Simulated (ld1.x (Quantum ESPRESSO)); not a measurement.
# Pseudopotential generation for Nd: TM, PBE

Do these settings give a usable potential? It is generated, then checked for transferability, scattering, ghosts and hardness.

Program: ld1.x (Quantum ESPRESSO) 7.5. Reference atom: PBE, scalar-relativistic, spherical and spin-unpolarised. All values are calculated.

## 1. The atom and the settings

Typed settings, in words:

```json
{"element": "neodymium (Nd, Z = 60)", "type": "norm-conserving Troullier–Martins (Kleinman–Bylander form)", "frozen core": "[Xe]", "valence charge": "6", "reference configuration": "4f4 5d1 6s1 6p0", "partial waves": "6s (bound): rc 3.10 bohr; 6p (bound, empty): rc 4.00 bohr; 5d (bound): rc 3.00 bohr; 4f (bound): rc 0.95 bohr", "local potential": "all-electron potential smoothed inside 1.20 bohr (lloc = -2)", "core correction": "a·sin(br)/r model core inside 0.95 bohr"}
```

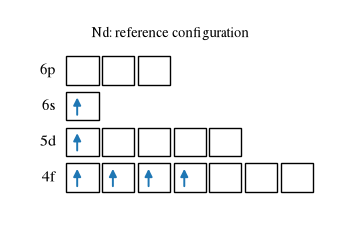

The outer shells as boxes. The arrows follow Hund's rule for the drawing; the calculation itself is spin-unpolarised.

The nodes and maxima of the atom's own shells, from an earlier all-electron run, set the scale for the radii.

All-electron outer shells of the reference configuration (PBE, scalar-relativistic, ld1.x):

```tsv
shell	level (eV)	outermost node (bohr)	outermost maximum (bohr)
5s	-39.29	0.72	1.32
5p	-20.99	0.77	1.50
6s	-3.09	1.78	3.88
5d	-1.28	0.88	2.29
6p	-1.04	2.16	5.37
4f	-0.68	–	0.67
```

## 2. Generating the potential

The input, Nd.in:

```
 &input
   title='Nd', zed=60., rel=1, dft='PBE', iswitch=3,
   config='[Xe] 4f4 5d1 6s1 6p0',
   nld=4, rlderiv=4.35, eminld=-2.0, emaxld=5.0, deld=0.02
 /
 &inputp
   pseudotype=2, tm=.true., lloc=-2, rcloc=1.20,
   nlcc=.true., rcore=0.95,
   file_pseudopw='Nd.UPF', file_wfcaegen='ae.wfc', file_wfcncgen='nc.wfc', file_beta='beta', file_chi='chi'
 /
4
6S  1  0   1.00   0.00  3.10  3.10  0.0
6P  2  1   0.00   0.00  4.00  4.00  0.0
5D  3  2   1.00   0.00  3.00  3.00  0.0
4F  4  3   4.00   0.00  0.95  0.95  0.0
 &test
   configts(1)='4f4 5d1 6s1 6p0'
 /
```

Run with:

```console
$ ld1.x < Nd.in > Nd.out
```

The output, Nd.out (without the banner and most projector matrices):

```text
     Program LD1 v.7.5
     --------------------------- All-electron run ----------------------------

     Nd
     scalar relativistic calculation

     atomic number is 60.00
     dft =PBE   lsd =0 sic =0 latt =0  beta=0.20 tr2=1.0E-14
     Exchange-correlation= PBE
                           (   1   4   3   4   0   0   0)
     mesh =1257 r(mesh) = 100.04854 a.u. xmin = -7.00 dx = 0.01250
     1 Ry =  13.60569312 eV, c = 137.03599908

     n l     nl                  e(Ry)          e(Ha)          e(eV)
     1 0     1S 1( 2.00)     -3190.0456     -1595.0228    -43402.7819
     2 0     2S 1( 2.00)      -515.9017      -257.9509     -7019.2005
     2 1     2P 1( 6.00)      -461.1532      -230.5766     -6274.3084
     3 0     3S 1( 2.00)      -111.8708       -55.9354     -1522.0796
     3 1     3P 1( 6.00)       -94.6073       -47.3036     -1287.1972
     4 0     4S 1( 2.00)       -22.1869       -11.0935      -301.8684
     4 1     4P 1( 6.00)       -16.5332        -8.2666      -224.9451
     3 2     3D 1(10.00)       -70.6678       -35.3339      -961.4842
     5 0     5S 1( 2.00)        -2.8875        -1.4437       -39.2861
     5 1     5P 1( 6.00)        -1.5426        -0.7713       -20.9887
     4 2     4D 1(10.00)        -8.4984        -4.2492      -115.6269
     4 3     4F 1( 4.00)        -0.0502        -0.0251        -0.6828
     5 2     5D 1( 1.00)        -0.0942        -0.0471        -1.2819
     6 0     6S 1( 1.00)        -0.2272        -0.1136        -3.0912
     6 1     6P 1( 0.00)        -0.0761        -0.0381        -1.0357

     final scf error:  3.7E-15 reached in  32 iterations

     Etot =  -19247.850668 Ry,   -9623.925334 Ha, -261880.349468 eV

     Ekin =   20486.942422 Ry,   10243.471211 Ha,  278739.051629 eV
     Encl =  -46753.478520 Ry,  -23376.739260 Ha, -636113.481169 eV
     Eh   =    7463.030964 Ry,    3731.515482 Ha,  101539.709069 eV
     Exc  =    -444.345536 Ry,    -222.172768 Ha,   -6045.628997 eV

     normalization and overlap integrals

     s(1S/1S) =  1.000000  <r> =   0.0236  <r2> =    0.0008  r(max) =   0.0151
     s(2S/2S) =  1.000000  <r> =   0.1010  <r2> =    0.0120  r(max) =   0.0857
     s(2P/2P) =  1.000000  <r> =   0.0888  <r2> =    0.0096  r(max) =   0.0693
     s(3S/3S) =  1.000000  <r> =   0.2663  <r2> =    0.0810  r(max) =   0.2449
     s(3P/3P) =  1.000000  <r> =   0.2645  <r2> =    0.0811  r(max) =   0.2389
     s(4S/4S) =  1.000000  <r> =   0.6072  <r2> =    0.4160  r(max) =   0.5659
     s(4P/4P) =  1.000000  <r> =   0.6430  <r2> =    0.4701  r(max) =   0.5875
     s(3D/3D) =  1.000000  <r> =   0.2417  <r2> =    0.0688  r(max) =   0.1956
     s(5S/5S) =  1.000000  <r> =   1.4756  <r2> =    2.4511  r(max) =   1.3240
     s(5P/5P) =  1.000000  <r> =   1.7378  <r2> =    3.4387  r(max) =   1.5003
     s(4D/4D) =  1.000000  <r> =   0.7068  <r2> =    0.5797  r(max) =   0.6176
     s(4F/4F) =  1.000009  <r> =   1.1584  <r2> =    2.0269  r(max) =   0.6657
     s(5D/5D) =  1.000000  <r> =   3.6718  <r2> =   17.3127  r(max) =   2.2948
     s(6S/6S) =  1.000000  <r> =   4.6068  <r2> =   24.2179  r(max) =   3.8793
     s(6P/6P) =  1.000000  <r> =   6.6262  <r2> =   50.7474  r(max) =   5.3691

     ------------------------ End of All-electron run ------------------------

     --------------------- Generating NC pseudopotential ---------------------

      Generating local potential from pseudized AE potential:
      Matching radius rcloc =   1.2000
      Enforcing V''(0)=0 (lloc=-2)

      Local pseudo, rcloc= 1.198 Estimated cut-off energy=    22.10 Ry

      Computing core charge for nlcc:

       r > 0.96 : true rho core
       r < 0.96 : rho core = a sin(br)/r    a=  24.73  b=   2.65

      Integrated core pseudo-charge :  19.01

      Wfc   6S  rcut= 3.098  Using Troullier-Martins method

      Wfc   6P  rcut= 3.978  Using Troullier-Martins method

      Wfc   5D  rcut= 3.021  Using Troullier-Martins method

      Wfc   4F  rcut= 0.957  Using Troullier-Martins method

     ------------------- End of pseudopotential generation -------------------

     [... the all-electron block is printed once more ...]


     Computing logarithmic derivative in   4.36852
     Computing logarithmic derivative in   4.36852
     Computing the partial wave expansion
     R is outside the sphere for l=    0 j= 0.00
     R is outside the sphere for l=    1 j= 0.00
     R is outside the sphere for l=    2 j= 0.00
     R is outside the sphere for l=    3 j= 0.00

     ---------------------- Testing the pseudopotential ----------------------

     Nd
     scalar relativistic calculation

     atomic number is 60.00   valence charge is  6.00
     dft =PBE   lsd =0 sic =0 latt =0  beta=0.20 tr2=1.0E-14
     mesh =1257 r(mesh) = 100.04854 xmin = -7.00 dx = 0.01250

     n l     nl             e AE (Ry)        e PS (Ry)    De AE-PS (Ry)
     4 3     4F   1( 4.00)       -0.05019       -0.04999       -0.00020
     3 2     5D   1( 1.00)       -0.09422       -0.09422       -0.00000
     1 0     6S   1( 1.00)       -0.22720       -0.22720       -0.00000
     2 1     6P   1( 0.00)       -0.07612       -0.07612       -0.00000

     eps = 4.3E-15  iter =  9

     Etot =  -19247.850668 Ry,   -9623.925334 Ha, -261880.349468 eV
     Etotps =   -50.555510 Ry,     -25.277755 Ha,    -687.842760 eV

     Ekin =      99.622360 Ry,      49.811180 Ha,    1355.431253 eV
     Encl =     -77.175519 Ry,     -38.587759 Ha,   -1050.026428 eV
     Ehrt =      18.958236 Ry,       9.479118 Ha,     257.939941 eV
     Ecxc =     -41.413533 Ry,     -20.706766 Ha,    -563.459821 eV
     (Ecc =     -31.469667 Ry,     -15.734833 Ha,    -428.166626 eV)
     Epseu=     -50.547054 Ry,     -25.273527 Ha,    -687.727705 eV

     ---------------------- End of pseudopotential test ----------------------
```

Wall time 3.8 s (1 thread of Intel Xeon Platinum 8488C, shared host). (Generation and the later configuration tests together.)

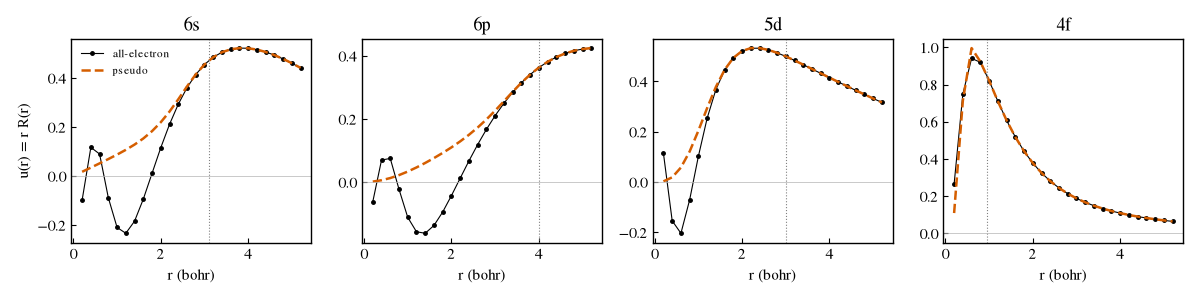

Bound waves of the atom and their pseudo partners (6s, 6p, 5d, 4f), with the matching radii dotted. The curves join 26 sampled radii, too few to resolve the innermost nodes.

(Part 1 of 2 ends here.)
